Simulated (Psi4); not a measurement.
Single-point calculation of CF₃ (charge +1)

The run: single-point calculation of CF₃, charge +1. Method and program: MP3/def2-SVPD, RHF (Psi4 1.11).

The geometry is that of the parent species in another charge or spin state. The geometry comes from this level: PBE0-D4/def2-TZVP.

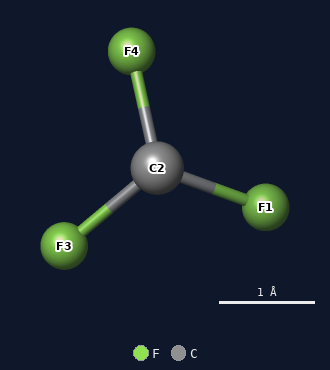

Figure 1. The structure as given in the input (ball-and-stick view, seen on its broad side; atoms are numbered from 1 in the order of the input).

Input file (run.py)
```python
import numpy as np
from ase.calculators.psi4 import Psi4
from ase import Atoms

atoms = Atoms(['F', 'C', 'F', 'F'], positions=[
    [-1.227500, 0.024900, 0.265400],
    [-0.039500, -0.059500, -0.286700],
    [0.658900, -1.044900, 0.227300],
    [0.608100, 1.079500, -0.205900],
])
calc = Psi4(atoms=atoms, method='mp3', basis='def2-SVPD', memory='1600MB', num_threads=1, charge=1, multiplicity=1, label='cf3')
calc.psi4.set_options({'puream': True, 'e_convergence': 1e-09, 'd_convergence': 1e-08, 'scf_type': 'pk', 'num_frozen_docc': 4, 'mp_type': 'conv'})
atoms.calc = calc

print(f'energy: {atoms.get_potential_energy():.6f} eV')
```

Run as:
```bash
python run.py
```

Log
```
=> Loading Basis Set <=

    Name: DEF2-SVPD
    Role: ORBITAL
    Keyword: BASIS

         ---------------------------------------------------------
                                   SCF
                              RHF Reference
                        1 Threads,   1525 MiB Core
         ---------------------------------------------------------

  ==> Geometry <==

    Molecular point group: c1
    Full point group: C1

    Geometry (in Angstrom), charge = 1, multiplicity = 1:

       Center              X                  Y                   Z               Mass
    ------------   -----------------  -----------------  -----------------  -----------------
         F           -1.231506610415     0.018864726084     0.236291572879    18.998403162730
         C           -0.043506610415    -0.065535273916    -0.315808427121    12.000000000000
         F            0.654893389585    -1.050935273916     0.198191572879    18.998403162730
         F            0.604093389585     1.073464726084    -0.235008427121    18.998403162730

  Running in c1 symmetry.

  Rotational constants: A =      0.36476  B =      0.36467  C =      0.18864 [cm^-1]
  Rotational constants: A =  10935.35879  B =  10932.44683  C =   5655.21106 [MHz]
  Nuclear repulsion =  124.596026532847389

  Charge       = 1
  Multiplicity = 1
  Electrons    = 32
  Nalpha       = 16
  Nbeta        = 16

  ==> Algorithm <==

  SCF Algorithm Type is PK.
  DIIS enabled.
  MOM disabled.
  Fractional occupation disabled.
  Guess Type is SAD.
  Energy threshold   = 1.00e-09
  Density threshold  = 1.00e-08
  Integral threshold = 1.00e-12

  ==> Primary Basis <==

  Basis Set: DEF2-SVPD
    Blend: DEF2-SVPD
    Number of shells: 35
    Number of basis functions: 89
    Number of Cartesian functions: 97
    Spherical Harmonics?: true
    Max angular momentum: 2

  ==> Integral Setup <==

  Using in-core PK algorithm.
   Calculation information:
      Number of atoms:                   4
      Number of AO shells:              35
      Number of primitives:             59
      Number of atomic orbitals:        97
      Number of basis functions:        89

      Integral cutoff                 1.00e-12
      Number of threads:                 1

  Performing in-core PK
  Using 16044030 doubles for integral storage.
  We computed 196498 shell quartets total.
  Whereas there are 198765 unique shell quartets.

  ==> DiskJK: Disk-Based J/K Matrices <==

    J tasked:                  Yes
    K tasked:                  Yes
    wK tasked:                  No
    Memory [MiB]:             1144
    Schwarz Cutoff:          1E-12

  Minimum eigenvalue in the overlap matrix is 1.2923847230E-03.
  Reciprocal condition number of the overlap matrix is 1.8846374500E-04.
    Using symmetric orthogonalization.

  ==> Pre-Iterations <==

  SCF Guess: Superposition of Atomic Densities via on-the-fly atomic UHF (no occupation information).

   -------------------------
    Irrep   Nso     Nmo
   -------------------------
     A         89      89
   -------------------------
    Total      89      89
   -------------------------

  ==> Iterations <==

                        Total Energy        Delta E     RMS |[F,P]|

   @RHF iter SAD:  -335.39074618823884   -3.35391e+02   0.00000e+00
   @RHF iter   1:  -335.23945454831960    1.51292e-01   7.56968e-03 ADIIS/DIIS
   @RHF iter   2:  -335.37520510188568   -1.35751e-01   5.29461e-03 ADIIS/DIIS
   @RHF iter   3:  -335.44835701265851   -7.31519e-02   8.06771e-04 ADIIS/DIIS
   @RHF iter   4:  -335.45074433409945   -2.38732e-03   2.20901e-04 ADIIS/DIIS
   @RHF iter   5:  -335.45118500202602   -4.40668e-04   5.20174e-05 DIIS
   @RHF iter   6:  -335.45121810028326   -3.30983e-05   9.55950e-06 DIIS
   @RHF iter   7:  -335.45121921590726   -1.11562e-06   2.54567e-06 DIIS
   @RHF iter   8:  -335.45121929202037   -7.61131e-08   6.56789e-07 DIIS
   @RHF iter   9:  -335.45121929593165   -3.91128e-09   1.43942e-07 DIIS
   @RHF iter  10:  -335.45121929606933   -1.37675e-10   6.75679e-08 DIIS
   @RHF iter  11:  -335.45121929608729   -1.79625e-11   1.31291e-08 DIIS
   @RHF iter  12:  -335.45121929608905   -1.76215e-12   2.34482e-09 DIIS
  Energy and wave function converged.

  ==> Post-Iterations <==

    Orbital Energies [Eh]
    ---------------------

    Doubly Occupied:

       1A    -26.732996     2A    -26.732958     3A    -26.732880
       4A    -11.994899     5A     -2.088216     6A     -1.987974
       7A     -1.987902     8A     -1.306578     9A     -1.197968
      10A     -1.197942    11A     -1.146145    12A     -1.055400
      13A     -1.055374    14A     -1.025929    15A     -1.025891
      16A     -1.016350

    Virtual:

      17A     -0.366890    18A     -0.090255    19A     -0.034329
      20A     -0.034308    21A     -0.028836    22A      0.035922
      23A      0.035952    24A      0.047806    25A      0.047810
      26A      0.059588    27A      0.079542    28A      0.079582
      29A      0.106569    30A      0.145795    31A      0.171853
      32A      0.214779    33A      0.214801    34A      0.273002
      35A      0.286148    36A      0.286170    37A      0.340058
      38A      0.340076    39A      0.443111    40A      0.501524
      41A      0.514067    42A      0.517368    43A      0.517372
      44A      0.580681    45A      0.580714    46A      0.629148
      47A      0.629201    48A      0.638223    49A      0.667510
      50A      0.667528    51A      0.689390    52A      0.699661
      53A      0.699704    54A      0.766566    55A      0.917906
      56A      0.917942    57A      0.978482    58A      1.427152
      59A      1.427155    60A      1.511331    61A      1.632349
      62A      1.632453    63A      1.725245    64A      1.738968
      65A      1.853148    66A      1.853167    67A      2.004505
      68A      2.032844    69A      2.032876    70A      2.088594
      71A      2.088633    72A      2.176244    73A      2.197250
      74A      2.197356    75A      3.275677    76A      3.336058
      77A      3.336089    78A      3.343378    79A      3.352562
      80A      3.352588    81A      3.352652    82A      3.393819
      83A      3.393870    84A      3.489322    85A      3.748905
      86A      3.749049    87A      3.900936    88A      4.027287
      89A      4.027424

    Final Occupation by Irrep:
              A
    DOCC [    16 ]
    NA   [    16 ]
    NB   [    16 ]

  @RHF Final Energy:  -335.45121929608905

   => Energetics <=

    Nuclear Repulsion Energy =            124.5960265328473895
    One-Electron Energy =                -703.5236884332307454
    Two-Electron Energy =                 243.4764426042943057
    Total Energy =                       -335.4512192960889934

Computation Completed

Properties will be evaluated at   0.000000,   0.000000,   0.000000 [a0]

Properties computed using the SCF density matrix

 Multipole Moments:

 ------------------------------------------------------------------------------------
     Multipole            Electronic (a.u.)      Nuclear  (a.u.)        Total (a.u.)
 ------------------------------------------------------------------------------------

 L = 1.  Multiply by 2.5417464519 to convert [e a0] to [Debye]
 Dipole X            :         -0.0814915           -0.0259235           -0.1074151
 Dipole Y            :         -0.1229605           -0.0390494           -0.1620098
 Dipole Z            :         -0.5918211           -0.1881753           -0.7799965
 Magnitude           :                                                    0.8038530

 ------------------------------------------------------------------------------------

	total time  =          0 seconds =       0.00 minutes
 MINTS: Wrapper to libmints.

   Calculation information:
      Number of threads:                 1
      Number of atoms:                   4
      Number of AO shells:              35
      Number of SO shells:              35
      Number of primitives:             59
      Number of atomic orbitals:        97
      Number of basis functions:        89

      Number of irreps:                  1
      Integral cutoff                 1.00e-12
      Number of functions per irrep: [  89 ]

 OEINTS: Overlap, kinetic, potential, dipole, and quadrupole integrals
         stored in file 35.

      Computing two-electron integrals...done
      Computed 7855519 non-zero two-electron integrals.
        Stored in file 33.

  Module OCC Options:
  ----------------------------------------------------------------------------
  ACTIVE                        => (empty)
  BASIS_RELATIVISTIC            => (empty)
  BENCH                         => (empty)
  CACHELEVEL                    => (empty)
  CCL_ENERGY                    => (empty)
  CC_MAXITER                    => (empty)
  CC_TYPE                       => (empty)
  CEPA_OS_SCALE                 => (empty)
  CEPA_SOS_SCALE                => (empty)
  CEPA_SS_SCALE                 => (empty)
  CEPA_TYPE                     => (empty)
  CI_TYPE                       => (empty)
  CUBEPROP_BASIS_FUNCTIONS      => (empty)
  CUBEPROP_FILEPATH             => (empty)
  CUBEPROP_ISOCONTOUR_THRESHOLD => (empty)
  CUBEPROP_ORBITALS             => (empty)
  CUBEPROP_TASKS                => (empty)
  CUBIC_BASIS_TOLERANCE         => (empty)
  CUBIC_BLOCK_MAX_POINTS        => (empty)
  CUBIC_GRID_OVERAGE            => (empty)
  CUBIC_GRID_SPACING            => (empty)
  CUTOFF                        => (empty)
  DDX                           => (empty)
  DEBUG                         => (empty)
  DERTYPE                       => (empty)
  DF_BASIS_CC                   => (empty)
  DIE_IF_NOT_CONVERGED          => (empty)
  DIIS_MAX_VECS                 => (empty)
  DIIS_MIN_VECS                 => (empty)
  DKH_ORDER                     => (empty)
  DOCC                          => (empty)
  DO_DIIS                       => (empty)
  DO_LEVEL_SHIFT                => (empty)
  DO_SCS                        => (empty)
  DO_SOS                        => (empty)
  E3_SCALE                      => (empty)
  EA_POLES                      => (empty)
  EKT_EA                        => (empty)
  EKT_IP                        => (empty)
  EP_EA_POLES                   => (empty)
  EP_IP_POLES                   => (empty)
  EP_MAXITER                    => (empty)
  EXTERNAL_POTENTIAL_SYMMETRY   => (empty)
  E_CONVERGENCE                 => 1e-09           !
  FREEZE_CORE                   => (empty)
  FREEZE_CORE_POLICY            => (empty)
  FROZEN_DOCC                   => (empty)
  FROZEN_UOCC                   => (empty)
  INTEGRAL_PACKAGE              => (empty)
  IP_POLES                      => (empty)
  LEVEL_SHIFT                   => (empty)
  LITERAL_CFOUR                 => (empty)
  LS_THC_BASIS_TOLERANCE        => (empty)
  LS_THC_DF                     => (empty)
  LS_THC_PRUNING_SCHEME         => (empty)
  LS_THC_RADIAL_POINTS          => (empty)
  LS_THC_SPHERICAL_POINTS       => (empty)
  LS_THC_S_EPSILON              => (empty)
  LS_THC_WEIGHTS_TOLERANCE      => (empty)
  MAT_NUM_COLUMN_PRINT          => (empty)
  MAX_MOGRAD_CONVERGENCE        => (empty)
  MAX_RADIAL_MOMENT             => (empty)
  MBIS_D_CONVERGENCE            => (empty)
  MBIS_MAXITER                  => (empty)
  MBIS_PRUNING_SCHEME           => (empty)
  MBIS_RADIAL_POINTS            => (empty)
  MBIS_SPHERICAL_POINTS         => (empty)
  MOGRAD_DAMPING                => (empty)
  MOLDEN_WITH_VIRTUAL           => (empty)
  MO_MAXITER                    => (empty)
  MO_READ                       => (empty)
  MO_STEP_MAX                   => (empty)
  MO_WRITE                      => (empty)
  MP2_OS_SCALE                  => (empty)
  MP2_SOS_SCALE                 => (empty)
  MP2_SOS_SCALE2                => (empty)
  MP2_SS_SCALE                  => (empty)
  MP2_TYPE                      => (empty)
  MP_TYPE                       => CONV            !
  NAT_ORBS                      => (empty)
  NUM_FROZEN_DOCC               => 4               !
  NUM_FROZEN_UOCC               => (empty)
  NUM_GPUS                      => (empty)
  OCC_ORBS_PRINT                => (empty)
  OEPROP                        => (empty)
  OPT_METHOD                    => (empty)
  ORBITAL_OPTIMIZER_PACKAGE     => (empty)
  ORB_OPT                       => FALSE           !
  ORB_RESP_SOLVER               => (empty)
  ORTH_TYPE                     => (empty)
  OS_SCALE                      => (empty)
  PARENT_SYMMETRY               => (empty)
  PCG_BETA_TYPE                 => (empty)
  PCG_CONVERGENCE               => (empty)
  PCG_MAXITER                   => (empty)
  PCM                           => (empty)
  PE                            => (empty)
  PRINT                         => (empty)
  PRINT_NOONS                   => (empty)
  PROPERTIES                    => (empty)
  PROPERTIES_ORIGIN             => (empty)
  PUREAM                        => TRUE            !
  QC_MODULE                     => (empty)
  RAS1                          => (empty)
  RAS2                          => (empty)
  RAS3                          => (empty)
  RAS4                          => (empty)
  RELATIVISTIC                  => (empty)
  RELAXED                       => (empty)
  REMP_A                        => (empty)
  RESTRICTED_DOCC               => (empty)
  RESTRICTED_UOCC               => (empty)
  RMS_MOGRAD_CONVERGENCE        => (empty)
  R_CONVERGENCE                 => (empty)
  SCF_TYPE                      => PK              !
  SCREENING                     => (empty)
  SCS_TYPE                      => (empty)
  SOCC                          => (empty)
  SOS_TYPE                      => (empty)
  SPIN_SCALE_TYPE               => NONE            !
  SS_SCALE                      => (empty)
  SYMMETRIZE                    => (empty)
  TPDM_ABCD_TYPE                => (empty)
  WFN                           => (empty)
  WFN_TYPE                      => OMP3            !
  WRITER_FILE_LABEL             => (empty)
  ZORA_BASIS_TOLERANCE          => (empty)
  ZORA_NR_DEBUG                 => (empty)
  ZORA_PRUNING_SCHEME           => (empty)
  ZORA_RADIAL_POINTS            => (empty)
  ZORA_SPHERICAL_POINTS         => (empty)

 ==============================================================================
 ==============================================================================
 ==============================================================================

                             MP3

 ==============================================================================
 ==============================================================================
 ==============================================================================

	MO spaces per irreps...

	IRREP   FC    OCC   VIR  FV
	==============================
	   A     4    12    73    0
	==============================

	Computing MP2 energy using SCF MOs (Canonical MP2)...
	==============================================================================
	Nuclear Repulsion Energy (a.u.)    :   124.59602653284739
	SCF Energy (a.u.)                  :  -335.45121929608905
	REF Energy (a.u.)                  :  -335.45121929608905
	Alpha-Alpha Contribution (a.u.)    :    -0.09940186775651
	Alpha-Beta Contribution (a.u.)     :    -0.51340967902691
	Beta-Beta Contribution (a.u.)      :    -0.09940186775651
	Scaled_SS Correlation Energy (a.u.):    -0.06626791183767
	Scaled_OS Correlation Energy (a.u.):    -0.61609161483230
	SCS-MP2 Total Energy (a.u.)        :  -336.13357882275903
	SOS-MP2 Total Energy (a.u.)        :  -336.11865187882404
	SCSN-MP2 Total Energy (a.u.)       :  -335.80111387059191
	SCS-MP2-VDW Total Energy (a.u.)    :  -336.20778555299995
	SOS-PI-MP2 Total Energy (a.u.)     :  -336.16999284672676
	MP2 Correlation Energy (a.u.)      :    -0.71221341453993
	MP2 Total Energy (a.u.)            :  -336.16343271062897
	==============================================================================

	Computing MP3 energy using SCF MOs (Canonical MP3)...
	==============================================================================
	Nuclear Repulsion Energy (a.u.)    :   124.59602653284739
	SCF Energy (a.u.)                  :  -335.45121929608905
	REF Energy (a.u.)                  :  -335.45121929608905
	Alpha-Alpha Contribution (a.u.)    :    -0.08821993309686
	Alpha-Beta Contribution (a.u.)     :    -0.52348555902168
	Beta-Beta Contribution (a.u.)      :    -0.08821993309686
	MP2.5 Correlation Energy (a.u.)    :    -0.70606941987765
	MP2.5 Total Energy (a.u.)          :  -336.15728871596673
	SCS-MP3 Total Energy (a.u.)        :  -336.13050682542791
	3rd Order Energy (a.u.)            :     0.01228798932453
	MP3 Correlation Energy (a.u.)      :    -0.69992542521541
	MP3 Total Energy (a.u.)            :  -336.15114472130443
	==============================================================================

	total time  =          2 seconds =       0.03 minutes
```

Standard output
```
energy: -9147.138562 eV
```

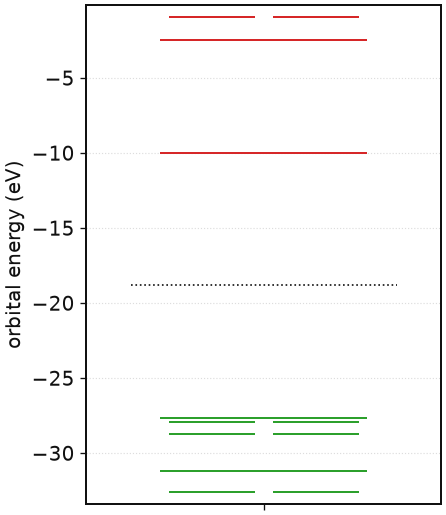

Figure 2. Orbital energies near the frontier (SCF reference); the dotted line parts filled from empty levels, and levels within 0.02 eV of each other stand side by side. Highest filled −27.66 eV, lowest empty −9.98 eV, 17.68 eV apart.

Results in brief

```tsv
quantity	value
outcome	converged
total energy	−336.151145 hartree
SCF energy	−335.451219 hartree
MP2 energy	−336.163433 hartree
correlation energy	−0.699925 hartree
basis functions	89
HOMO of the SCF reference	−27.66 eV
LUMO of the SCF reference	−9.98 eV
hardware	1 thread of AMD EPYC (Zen 5), 32 GiB of memory available, shared host
wall time	4.8 s
peak memory	0.63 GiB
```
